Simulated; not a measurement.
## Run report: AlNH$_{3}$ClF$_{2}$, molecular dynamics

AlNH$_{3}$ClF$_{2}$, set up with UKS BHLYP-D4/6-31G.

It belongs to a series of runs on one base structure; here: dynamics from the start.

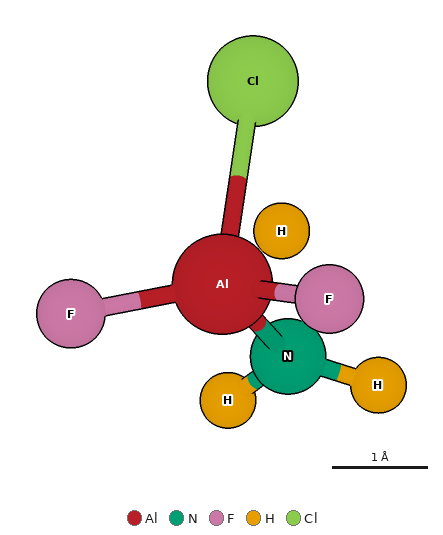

Fig. 1: The starting structure (ball-and-stick view, seen at an oblique angle). Sticks mark near contacts.

## Input
```yaml
crystal:
  periodic: [false, false, false]
  atoms:
    - { symbol: Al, position_ang: [-1.0863, -0.2177, -0.4044] }
    - { symbol: "N", position_ang: [1.0353, 0.4486, -0.1592] }
    - { symbol: F, position_ang: [-1.2652, -1.4176, -1.5068] }
    - { symbol: F, position_ang: [-2.1299, 1.0437, -0.2788] }
    - { symbol: H, position_ang: [0.7637, -0.1633, 0.9959] }
    - { symbol: Cl, position_ang: [-0.3913, -1.0825, 1.9482] }
    - { symbol: H, position_ang: [1.8054, -0.0278, -0.6087] }
    - { symbol: H, position_ang: [1.2682, 1.4166, 0.0139] }
magnetization:
  spin_polarized: true
basis:
  gaussian: { orbitals: "6-31G" }
hamiltonian:
  xc: bhlyp
  dispersion: d4
md:
  timestep: 0.5
  n_steps: 150
  ensemble: nve
  temperature: 600.0
  initial_velocities: maxwell_boltzmann
  seed: 707022
```

Machine: 1 CPU thread, shared host.

Launch command:
```bash
dft run input.yaml --threads 1 --pin off --max-ram 2048MiB --backend cpu --events-out ev --progress --plain --runs-dir out
```

## What the program printed
```
Error: YAML parse error: error: line 17 column 7: hamiltonian.xc: unknown variant `bhlyp`, expected one of `lda`, `lda-pw`, `pw92`, `pbe`, `pbesol`, `rpbe`, `revpbe`, `blyp`, `pbe0`, `revpbe0`, `b3lyp`, `b3lyp5`, `hse06`, `wpbeh`, `hiss`, `lc_wpbe`, `cam_b3lyp`, `hf`, `r2scan`, `r2scanh`, `r2scan0`, `r2scan50`
  --> <input>:17:7
   |
15 |   gaussian: { orbitals: "6-31G" }
16 | hamiltonian:
17 |   xc: bhlyp
   |       ^ hamiltonian.xc: unknown variant `bhlyp`, expected one of `lda`, `lda-pw`, `pw92`, `pbe`, `pbesol`, `rpbe`, `revpbe`, `blyp`, `pbe0`, `revpbe0`, `b3lyp`, `b3lyp5`, `hse06`, `wpbeh`, `hiss`, `lc_wpbe`, `cam_b3lyp`, `hf`, `r2scan`, `r2scanh`, `r2scan0`, `r2scan50`
18 |   dispersion: d4
19 | md:
   |
```

## What the run reported

| quantity | value |
| --- | --- |
| outcome | refused by the program |

## Diagnosis

The program refused the input: “YAML parse error: error: line 17 column 7: hamiltonian.xc: unknown variant `bhlyp`, expected one of `lda`, `lda-pw`, `pw92`, `pbe`, `pbesol`, `rpbe`, `revpbe`, `blyp`, `pbe0`, `revpbe0`, `b3lyp`, `b3lyp5`, `hse06`, `wpbeh`, `hiss`, `lc_wpbe`, `cam_b3lyp`, `hf`, `r2scan`, `r2scanh`, `r2scan0`, `r2scan50` --> …”

Run time: the BHLYP-D4/6-31G dynamics run behind this (8 atoms in its input) lasted 0.01 s of wall time on one thread (processor not recorded). The program was a development build.
